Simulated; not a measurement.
**Dielectric response of Li2O (111) films**

How well do thin antifluorite Li2O (111) films screen a perpendicular field?

Calculated with an electronic-structure code; plane-wave DFT, r2SCAN, built-in PAW.

### Step 1. The starting structure

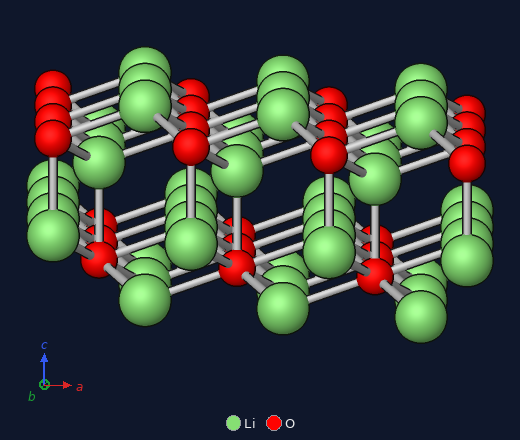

The cell as given, nearly edge on (lithium green, oxygen red). 3×3×1 cells are drawn. Some periodic images of atoms are drawn too.

The cell holds 6 atoms: 4 Li and 2 O. Cell: a = 3.267 Å, b = 3.267 Å, c = 22.001 Å, α = 90.0°, β = 90.0°, γ = 120.0°. It derives from Li2O (antifluorite Li2O). Vacuum lies along c.

### Step 2. Relaxing the slab, 6 atoms, units 2

The structure is relaxed first, because levels and dipoles at a surface follow the positions of the outer atoms.

input.yaml

```yaml
crystal:
  lattice:
    - [3.26683333, 0.0, 0.0]
    - [-1.63341666, 2.82916065, 0.0]
    - [0.0, 0.0, 22.0010373655]
  atoms:
    - { symbol: Li, position: [0.66666667, 0.33333333, 0.4090716201] }
    - { symbol: O, position: [0.33333333, 0.66666667, 0.4393810801] }
    - { symbol: Li, position: [0.0, 0.0, 0.46969054] }
    - { symbol: Li, position: [0.33333333, 0.66666667, 0.53030946] }
    - { symbol: O, position: [0.0, 0.0, 0.5606189199] }
    - { symbol: Li, position: [0.66666667, 0.33333333, 0.5909283799] }
kpoints:
  mp_grid: { grid: [12, 12, 1] }
hamiltonian:
  xc: r2scan
scf:
  occupations: { method: fixed }
  convergence: { dr2_threshold: 1.0e-09 }
efield:
  axis: 3
  dipole_correction: true
  ramp_position: 0.97
  ramp_width: 0.06
relax:
  f_tol: 0.003
  max_steps: 100
output:
  eigenvalues: true
  write_potential: true
  write_density: true
  volumetric_format: npy
```

Started as:

```sh
$ dft run input.yaml --threads 4 --pin off --max-ram 12288MiB --backend cpu --events-out ev --progress --plain --runs-dir out
```

Numbers of over 12 decimals in the logs are rounded to 6 here.

Output:

```text
Engine: dft, aarch64-unknown-linux-gnu
Pseudopotentials: kind: paw
Pseudopotential: Li, paw, valence charge 3, recommended cutoff 500 eV (meta_gga), Li.paw
Pseudopotential: O, paw, valence charge 6, recommended cutoff 500 eV (meta_gga), O.paw
Functional definition: r2SCAN
  parameter k0 = 0.174
  parameter k1 = 0.065
  parameter a1 = 4.9479
  exchange = r2scan_x(k0 = k0, k1 = k1, a1 = a1)
  correlation = r2scan_c
Crystal: 6 atoms, lattice volume = 203.342 Å³
Basis set: ecut = 500 eV, 5079 PW (Γ), exchange–correlation on 96×96×648 points (64 copies of the dense FFT grid, shifted against one another)
Bands: 18, of which v1, the nominal top of the filled ones, is band 12 counted from 1 (11 counted from 0)
Symmetry: 6 space group operations
k-points: 19 of 144 (time reversal used)
Non-local potential: Li, projectors of the file, l = 0: 3, l = 1: 2, l = 2: 1
Non-local potential: O, projectors of the file, l = 0: 2, l = 1: 2, l = 2: 1
PAW form: soft (Blöchl's): semilocal exchange-correlation on the pseudo side does not see the compensation charge
PAW frozen core: O, regenerated for the run's functional (the file was generated under x = pbe(κ = 0.804, μ = 0.219515), c = pbe(β = 0.066725))
PAW one-centre angular grid: Li, 302 points (default); XC on 327 of its mesh's 2665 points in the sphere
PAW one-centre angular grid: O, 302 points (default); XC on 160 Gauss nodes
Initial density: superposition of atomic densities (neutral atoms: chi_scale 0, normalization atom), corrected by the library's trained network
Initial wavefunctions: pseudopotential atomic-orbital guess
Functional: x = r2scan, c = r2scan; τ floored in thin density (d = 2e-4 eV/Å³)
SCF iter   1: F=—  HF=-1963.430737 eV  |F-HF|=—  |Δ(HF+E_count)|=         —  Δρ=4.38e-3  dr2=5.15e-2  dr2_τ=1.14e-1  ethr=1.77e-3  p=0.000 e·Å  D=9.28e-14 V/Å  ΔV_dip=-0.00 eV  dr2_dipole=2.44e-11  V_vac-E_F(+/−)=4.37/4.37 eV  ⟨swp⟩=4.3  Hψ=1473  notcnv=0  defer=71
efield: sawtooth ramp at fractional position 0.9700 (set: `efield.ramp_position`, or a place that a band, a saddle search or an elastic batch's reference lends), width 0.0600; the density the first Hamiltonian is built on has a dipole p = 0.000 e·Å; the dipole correction subtracts the counter field D = 9.28e-14 V/Å, which shifts the + side's vacuum level by -0.00 eV against the − side's; the planar-averaged density in the ramp window peaks in size at 9.6e-6 e/Å³
preconditioner: auto → none  [insulator: Δε(μ)=3.306 eV  Ē_g=11.690 eV  n_scr=12 (ndim 8)  ℏωp=10.4 eV  f_vac=0.696  ε∞_Penn≈1.8]
SCF iter   2: F=—  HF=-1963.592809 eV  |F-HF|=—  |Δ(HF+E_count)|=   1.62e-1  Δρ=3.97e-3  dr2=1.70e-2  dr2_τ=3.95e-3  ethr=2.14e-4  p=0.000 e·Å  D=3.29e-6 V/Å  ΔV_dip=-0.00 eV  dr2_dipole=9.17e-11  V_vac-E_F(+/−)=3.84/3.84 eV  ⟨swp⟩=3.5  Hψ=777  notcnv=0  defer=74  κ⁻¹=1.0e0(r=1)
SCF iter   3: F=—  HF=-1963.590355 eV  |F-HF|=—  |Δ(HF+E_count)|=   2.45e-3  Δρ=1.02e-3  dr2=2.44e-3  dr2_τ=1.84e-4  ethr=7.09e-5  p=-0.000 e·Å  D=-1.57e-6 V/Å  ΔV_dip=0.00 eV  dr2_dipole=5.69e-12  V_vac-E_F(+/−)=3.99/3.99 eV  ⟨swp⟩=2.2  Hψ=507  notcnv=0  defer=76  κ⁻¹=2.6e-2(r=2)
SCF iter   4: F=—  HF=-1963.590353 eV  |F-HF|=—  |Δ(HF+E_count)|=   2.37e-6  Δρ=5.85e-4  dr2=2.60e-4  dr2_τ=3.81e-5  ethr=1.02e-5  p=-0.000 e·Å  D=-4.91e-7 V/Å  ΔV_dip=0.00 eV  dr2_dipole=6.26e-13  V_vac-E_F(+/−)=3.90/3.90 eV  ⟨swp⟩=3.0  Hψ=505  notcnv=0  defer=75  κ⁻¹=2.1e-3(r=3)
SCF iter   5: F=—  HF=-1963.590537 eV  |F-HF|=—  |Δ(HF+E_count)|=   1.84e-4  Δρ=3.60e-5  dr2=2.08e-6  dr2_τ=2.40e-7  ethr=1.08e-6  p=0.000 e·Å  D=6.21e-7 V/Å  ΔV_dip=-0.00 eV  dr2_dipole=1.37e-12  V_vac-E_F(+/−)=3.87/3.87 eV  ⟨swp⟩=2.2  Hψ=472  notcnv=0  defer=75  κ⁻¹=3.1e-5(r=4)
SCF iter   6: F=—  HF=-1963.590591 eV  |F-HF|=—  |Δ(HF+E_count)|=   5.38e-5  Δρ=1.82e-5  dr2=3.88e-7  dr2_τ=3.70e-8  ethr=8.65e-9  p=-0.000 e·Å  D=-1.68e-7 V/Å  ΔV_dip=0.00 eV  dr2_dipole=6.88e-14  V_vac-E_F(+/−)=3.87/3.87 eV  ⟨swp⟩=2.3  Hψ=504  notcnv=0  defer=75  κ⁻¹=2.8e-6(r=5)
SCF iter   7: F=—  HF=-1963.590592 eV  |F-HF|=—  |Δ(HF+E_count)|=   1.21e-6  Δρ=3.02e-6  dr2=9.40e-9  dr2_τ=9.84e-10  ethr=1.62e-9  p=0.000 e·Å  D=2.66e-9 V/Å  ΔV_dip=-0.00 eV  dr2_dipole=1.43e-15  V_vac-E_F(+/−)=3.87/3.87 eV  ⟨swp⟩=2.4  Hψ=489  notcnv=0  defer=75  κ⁻¹=2.3e-7(r=6)
SCF iter   8: F=-1963.590592 eV  HF=-1963.590592 eV  |F-HF|=1.17e-9  |Δ(HF+E_count)|=   3.93e-8  Δρ=5.71e-7  dr2=3.46e-10  dr2_τ=3.86e-11  ethr=4.17e-12  p=-0.000 e·Å  D=-2.29e-8 V/Å  ΔV_dip=0.00 eV  dr2_dipole=3.83e-15  V_vac-E_F(+/−)=3.87/3.87 eV  ⟨swp⟩=15.4  Hψ=2559  notcnv=0
SCF 1 converged in 8 iterations: F = -1963.590592 eV  dr2 = 3.46e-10
  greatest PAW one-centre occupation: 0.999 electrons in one spin orbital (limit 2), on the Li atom at site 2 (counted from 0), in its partial waves of l = 0
relax step   1: F+E_penalty+E_count = -1963.59059231 eV  Δ(F+E_penalty+E_count) = +0.000e0 eV  max|allowed force component| = 2.659e-1 eV/Å  Δτ_max = 0.0000 Å  (8 SCF iters, accepted)
Initial density: handed on by an earlier stage of this run
Initial wavefunctions: those handed on with the density
iter 1 solved again at ethr=5.70e-6 eV; its pass at ethr=3.10e-3 eV (dr2=1.37e-3 eV) is discarded
SCF iter   1: F=—  HF=-1963.594436 eV  |F-HF|=—  |Δ(HF+E_count)|=         —  Δρ=7.61e-4  dr2=1.29e-3  dr2_τ=1.74e-3  ethr=5.70e-6  p=-0.000 e·Å  D=-2.29e-8 V/Å  ΔV_dip=0.00 eV  dr2_dipole=1.26e-13  V_vac-E_F(+/−)=3.96/3.96 eV  ⟨swp⟩=2.3  Hψ=1466  notcnv=0  defer=71
efield: sawtooth ramp at fractional position 0.9700 (set: `efield.ramp_position`, or a place that a band, a saddle search or an elastic batch's reference lends), width 0.0600; the density the first Hamiltonian is built on has a dipole p = -0.000 e·Å; the dipole correction subtracts the counter field D = -2.29e-8 V/Å, which shifts the + side's vacuum level by +0.00 eV against the − side's; the planar-averaged density in the ramp window peaks in size at 8.2e-7 e/Å³
preconditioner: auto → none  [insulator: Δε(μ)=3.514 eV  Ē_g=11.707 eV  n_scr=12 (ndim 8)  ℏωp=10.4 eV  f_vac=0.701  ε∞_Penn≈1.8]
SCF iter   2: F=—  HF=-1963.603196 eV  |F-HF|=—  |Δ(HF+E_count)|=   8.76e-3  Δρ=3.89e-4  dr2=3.41e-4  dr2_τ=3.45e-5  ethr=5.36e-6  p=0.000 e·Å  D=2.14e-7 V/Å  ΔV_dip=-0.00 eV  dr2_dipole=9.37e-14  V_vac-E_F(+/−)=3.98/3.98 eV  ⟨swp⟩=3.6  Hψ=638  notcnv=0  defer=75  κ⁻¹=1.0e0(r=1)
[...]
relax step   5: F+E_penalty+E_count = -1963.60619305 eV  Δ(F+E_penalty+E_count) = -1.173e-5 eV  max|allowed force component| = 5.197e-3 eV/Å  Δτ_max = 0.0013 Å  (5 SCF iters, accepted)
SCF iter   1: F=—  HF=-1963.606197 eV  |F-HF|=—  |Δ(HF+E_count)|=         —  Δρ=2.21e-5  dr2=4.31e-6  dr2_τ=1.39e-5  ethr=1.10e-8  p=0.000 e·Å  D=1.06e-7 V/Å  ΔV_dip=-0.00 eV  dr2_dipole=2.62e-17  V_vac-E_F(+/−)=4.19/4.19 eV  ⟨swp⟩=2.0  Hψ=829  notcnv=0  defer=15
efield: sawtooth ramp at fractional position 0.9700 (set: `efield.ramp_position`, or a place that a band, a saddle search or an elastic batch's reference lends), width 0.0600; the density the first Hamiltonian is built on has a dipole p = 0.000 e·Å; the dipole correction subtracts the counter field D = 1.06e-7 V/Å, which shifts the + side's vacuum level by -0.00 eV against the − side's; the planar-averaged density in the ramp window peaks in size at 1.7e-6 e/Å³
preconditioner: auto → none  [insulator: Δε(μ)=3.439 eV  Ē_g=11.726 eV  n_scr=12 (ndim 8)  ℏωp=10.4 eV  f_vac=0.701  ε∞_Penn≈1.8]
SCF iter   2: F=—  HF=-1963.606196 eV  |F-HF|=—  |Δ(HF+E_count)|=   1.71e-6  Δρ=7.74e-6  dr2=2.75e-7  dr2_τ=2.72e-8  ethr=1.10e-8  p=0.000 e·Å  D=1.03e-7 V/Å  ΔV_dip=-0.00 eV  dr2_dipole=2.26e-15  V_vac-E_F(+/−)=4.19/4.19 eV  ⟨swp⟩=2.0  Hψ=608  notcnv=0  defer=14  κ⁻¹=1.0e0(r=1)
SCF iter   3: F=—  HF=-1963.606196 eV  |F-HF|=—  |Δ(HF+E_count)|=   5.50e-8  Δρ=4.87e-6  dr2=3.82e-8  dr2_τ=5.91e-9  ethr=1.15e-9  p=0.000 e·Å  D=7.44e-8 V/Å  ΔV_dip=-0.00 eV  dr2_dipole=7.14e-14  V_vac-E_F(+/−)=4.19/4.19 eV  ⟨swp⟩=2.0  Hψ=429  notcnv=0  defer=14  κ⁻¹=1.4e-2(r=2)
SCF iter   4: F=—  HF=-1963.606196 eV  |F-HF|=—  |Δ(HF+E_count)|=   4.24e-9  Δρ=1.61e-6  dr2=4.30e-9  dr2_τ=4.54e-10  ethr=1.59e-10  p=-0.000 e·Å  D=-5.97e-8 V/Å  ΔV_dip=0.00 eV  dr2_dipole=1.55e-15  V_vac-E_F(+/−)=4.19/4.19 eV  ⟨swp⟩=2.1  Hψ=448  notcnv=0  defer=14  κ⁻¹=6.4e-4(r=3)
SCF iter   5: F=-1963.606196 eV  HF=-1963.606196 eV  |F-HF|=3.89e-10  |Δ(HF+E_count)|=   1.51e-9  Δρ=6.00e-7  dr2=4.03e-10  dr2_τ=7.62e-11  ethr=4.17e-12  p=-0.000 e·Å  D=-4.34e-8 V/Å  ΔV_dip=0.00 eV  dr2_dipole=1.17e-15  V_vac-E_F(+/−)=4.19/4.19 eV  ⟨swp⟩=9.7  Hψ=1954  notcnv=0
SCF 6 converged in 5 iterations: F = -1963.606196 eV  dr2 = 4.03e-10
relax step   6: F+E_penalty+E_count = -1963.60619567 eV  Δ(F+E_penalty+E_count) = -2.626e-6 eV  max|allowed force component| = 8.232e-5 eV/Å  Δτ_max = 0.0004 Å  (5 SCF iters, accepted)
iter 1 solved again at ethr=1.65e-12 eV; its pass at ethr=3.10e-3 eV (dr2=3.96e-10 eV) is discarded
SCF iter   1: F=—  HF=-1963.606196 eV  |F-HF|=—  |Δ(HF+E_count)|=         —  Δρ=6.00e-7  dr2=4.03e-10  dr2_τ=7.62e-11  ethr=1.65e-12  p=-0.000 e·Å  D=-4.34e-8 V/Å  ΔV_dip=0.00 eV  dr2_dipole=1.14e-15  V_vac-E_F(+/−)=4.19/4.19 eV  ⟨swp⟩=1.5  Hψ=1666  notcnv=0
efield: sawtooth ramp at fractional position 0.9700 (kept from the solve that this one continues, or follows in the run), width 0.0600; the density the first Hamiltonian is built on has a dipole p = -0.000 e·Å; the dipole correction subtracts the counter field D = -4.34e-8 V/Å, which shifts the + side's vacuum level by +0.00 eV against the − side's; the planar-averaged density in the ramp window peaks in size at 1.7e-6 e/Å³
preconditioner: auto → none  [insulator: Δε(μ)=3.437 eV  Ē_g=11.724 eV  n_scr=12 (ndim 8)  ℏωp=10.4 eV  f_vac=0.701  ε∞_Penn≈1.8]
iter 2 met the thresholds in force, and the SCF goes on: an eigenvalue changes by 2.16 meV, over its tolerance of 1.01 meV (output.eigenvalues, Limitations)
SCF iter   2: F=-1963.606196 eV  HF=-1963.606196 eV  |F-HF|=1.51e-10  |Δ(HF+E_count)|=  2.88e-10  Δρ=3.13e-7  dr2=9.66e-11  dr2_τ=1.40e-11  ethr=1.65e-12  p=-0.000 e·Å  D=-2.09e-8 V/Å  ΔV_dip=0.00 eV  dr2_dipole=1.08e-16  V_vac-E_F(+/−)=4.19/4.19 eV  ⟨swp⟩=7.6  Hψ=1777  notcnv=0  κ⁻¹=1.0e0(r=1)
SCF iter   3: F=-1963.606196 eV  HF=-1963.606196 eV  |F-HF|=2.27e-12  |Δ(HF+E_count)|=  1.55e-10  Δρ=1.42e-7  dr2=2.10e-11  dr2_τ=4.40e-12  ethr=1.00e-12  p=-0.000 e·Å  D=-2.97e-8 V/Å  ΔV_dip=0.00 eV  dr2_dipole=9.62e-17  V_vac-E_F(+/−)=4.19/4.19 eV  ⟨swp⟩=6.2  Hψ=1729  notcnv=0
SCF 7 converged in 3 iterations: F = -1963.606196 eV  dr2 = 2.10e-11
WARN: The output density's exchange-correlation potential varies sharply where the density is thin. Do not read a vacuum level from v_tot or v_xc, or from such a field of the output density. On a cell that repeats whose density bears no net charge and no dipole along the vacuum's axis use v_es (v_loc + v_h of the components); under efield.dipole_correction with no amplitude use v_es + v_field, which holds any externa [...]
SCF converged after 3 iterations
Stability not checked: this state was not tested for a lower state beside it, because the mixer in use, unlike msr1, does not test its closes by its own steps (another_mixer; see scf.mixing.algorithm and scf.lower_state_search)
an eigenvalue changed by more than its tolerance at an iteration that met the thresholds in force, so the SCF went on 1 time: the last check found none over its tolerance
Free energy (F): -1963.606196 eV
Harris-Foulkes:  -1963.606196 eV  (|F-HF|=2.27e-12)
Internal energy: -1963.606196 eV  (E = F + TS)
E sigma→0 (E₀):  -1963.606196 eV
Fermi energy:    -2.561474 eV
Dipole field:    D = -0.000000 V/Å  (p = -0.000000 e·Å, saw-weighted, corrected)
Work function:   Φ+ = 4.1899 eV   Φ− = 4.1899 eV
Levels:          The Fermi level and band energies are counted from a zero that moves with the ramp; work functions are not
--- Per-component energies (eV) ---
  E_band       = -492.026477
  E_kinetic    = 444.876647
  E_local      = -13602.547900  (includes V_loc(G=0)·N_el)
  E_nonlocal   = -37.870271
  E_hartree    = 6549.794808
  E_xc         = -192.051570
  E_vxc        = -277.197207  (∫ρ·V_xc dr)
  E_paw        = -407.095261  (= ΣΔE_a)
  E_vpaw       = -137.347425  (= ΣTr[D̂ρ^β])
  E_aug_tail   = 0.001750  (compensation charges beyond the density's cutoff)
  E_vtau       = 18.468434  (kinetic-family band-sum trace: ∫τ·v_τ [+ j·A + Jᵃ·Aᵃ] dr)
  E_efield     = 0.000000  (sawtooth field / dipole correction)
  E_vefield    = 0.000000  (∫n·V_field dr)
  E_ewald      = 5281.349483
  E_core_change = -0.063882  (= ΣΔE_core)
  E_smearing   = -0.000000  (= −TS)
  E_closure    = -0.000000  (closes the sum)
  Σ components = -1963.606196   (vs F -1963.606196, Δ=0.00e0)
--- Forces (eV/Å), atoms counted from 1 ---
  atom   1  Li     0.00000000     0.00000000     0.00001913
  atom   2  O      0.00000000     0.00000000    -0.00003317
  atom   3  Li    -0.00000000    -0.00000000     0.00008377
  atom   4  Li     0.00000000     0.00000000    -0.00008302
  atom   5  O     -0.00000000    -0.00000000     0.00003245
  atom   6  Li    -0.00000000    -0.00000000    -0.00001916
  max |Σ_I F_I| component: 6.93e-9 eV/Å
--- Band table (eV; the first three rows and the last of 19) ---
  k-point 0: bands = [... 8 lower, -2.7977, -2.7977, -2.5615, -2.5615, 0.8757, 1.0952, 1.8633, 2.5452, ... 2 higher]
  k-point 1: bands = [... 8 lower, -2.8951, -2.8662, -2.7076, -2.5979, 1.0096, 1.2045, 1.9948, 2.6664, ... 2 higher]
  k-point 2: bands = [... 8 lower, -3.0665, -3.0396, -2.9928, -2.7026, 1.3987, 1.5326, 2.3869, 3.0294, ... 2 higher]
  k-point 18: bands = [... 8 lower, -4.1922, -3.6647, -3.2154, -3.2154, 5.3705, 6.0460, 6.0460, 6.5445, ... 2 higher]
--- Relaxed structure (6 steps of the walk, 6 accepted, 0 SCFs on fresh bases) ---
  F+E_penalty+E_count = -1963.60619567 eV   max|allowed force component| = 8.232e-5 eV/Å
  atoms:
    - { symbol: Li, position: [0.666667, 0.333333, 0.412072] }
    - { symbol: O, position: [0.333333, 0.666667, 0.439973] }
    - { symbol: Li, position: [0, 0, 0.470020] }
    - { symbol: Li, position: [0.333333, 0.666667, 0.529980] }
    - { symbol: O, position: [1.7029316102750505e-19, 0, 0.560027] }
    - { symbol: Li, position: [0.666667, 0.333333, 0.587928] }
```

It took 31 s on 4 threads of Arm Neoverse V1, shared host; peak memory 0.78 GiB; 2 min of CPU time.

The steps of the relaxation:

| step | energy less that of the first step (eV) | largest force component (eV/Å) |
| --- | --- | --- |
| 1 | 0.0000 | 0.2659 |
| 2 | -0.0130 | 0.0914 |
| 3 | -0.0155 | 0.0140 |
| 4 | -0.0156 | 0.0096 |
| 5 | -0.0156 | 0.0052 |
| 6 | -0.0156 | 0.0001 |

Forces are held to the 6 operations that the run works with; a distortion that breaks them can't arise in this run.

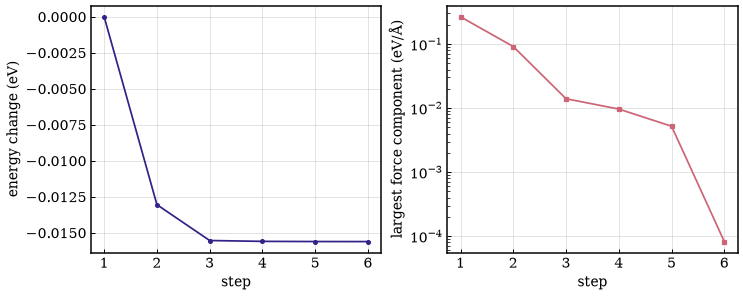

Energy and largest force along the relaxation.

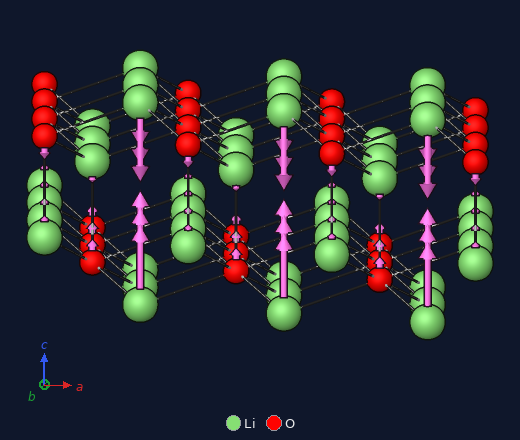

Displacements in the relaxation, exaggerated; the longest in the cell stands for 0.07 Å. 3×3×1 cells are drawn. Some periodic images of atoms are drawn too.

The atoms that moved most (Å):

| atom | dx | dy | dz | length |
| --- | --- | --- | --- | --- |
| Li1 | 0.000 | 0.000 | 0.066 | 0.066 |
| Li6 | 0.000 | 0.000 | -0.066 | 0.066 |
| O2 | 0.000 | 0.000 | 0.013 | 0.013 |
| O5 | 0.000 | 0.000 | -0.013 | 0.013 |
| Li4 | 0.000 | 0.000 | -0.007 | 0.007 |
| Li3 | 0.000 | 0.000 | 0.007 | 0.007 |

The relaxed structure:

```xyz
6
Lattice="3.2668 0.0000 0.0000 -1.6334 2.8292 0.0000 0.0000 0.0000 22.0010" Properties=species:S:1:pos:R:3
Li    1.6334    0.9431    9.0660
O     0.0000    1.8861    9.6799
Li    0.0000    0.0000   10.3409
Li    0.0000    1.8861   11.6601
O     0.0000    0.0000   12.3212
Li    1.6334    0.9431   12.9350
```

This step gave:

* gap on the k-mesh: 3.437 eV
* dipole along the normal: -1.87e-8 e·Å
* ionisation energy, upper face: 4.190 eV
* electron affinity, upper face: 0.7526 eV

Running mean over 2.667 Å of the planar mean; the ramp of the sawtooth is left out. Electron's electrostatic potential energy less the highest filled level against z:

| z (Å) | electron's electrostatic potential energy less the highest filled level (eV) |
| --- | --- |
| 3 | 4.19 |
| 4 | 4.19 |
| 5 | 4.19 |
| 6 | 4.18 |
| 7 | 4.06 |
| 8 | 2.59 |
| 9 | -0.258 |
| 10 | -1.23 |
| 11 | -1.33 |
| 12 | -1.23 |
| 13 | -0.260 |
| 14 | 2.59 |
| 15 | 4.06 |
| 16 | 4.18 |
| 17 | 4.19 |
| 18 | 4.19 |
| 19 | 4.19 |

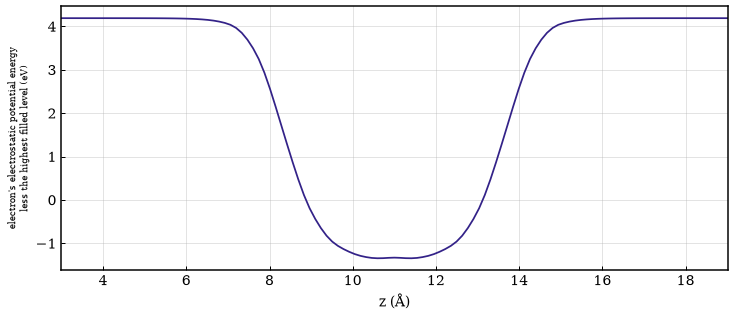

Electron's electrostatic potential energy less the highest filled level, plotted against z.

The relaxation took 6 steps and lowered the energy by 0.016 eV; the largest force on the free atoms ends at 8.2e-5 eV/Å.

The gap is 3.44 eV, with the valence edge 4.19 eV and the conduction edge 0.75 eV under the upper vacuum level.

[end of part 1 of 4]

[Logs are printed without paths, hosts, clocks, repeated set-up lines and the standing remarks that a program may print on its own settings, such as how far it seeks lower states.]

[Hosts, paths, dates, database ids (printed as entryN), source tags and the programs' standing remarks are cut or masked in the printed files.]

[Maps of the electrostatic potential energy from the program leave out the sawtooth potential of an applied field or a dipole correction, so their vacuum need not be flat; planar profiles and work functions include it.]
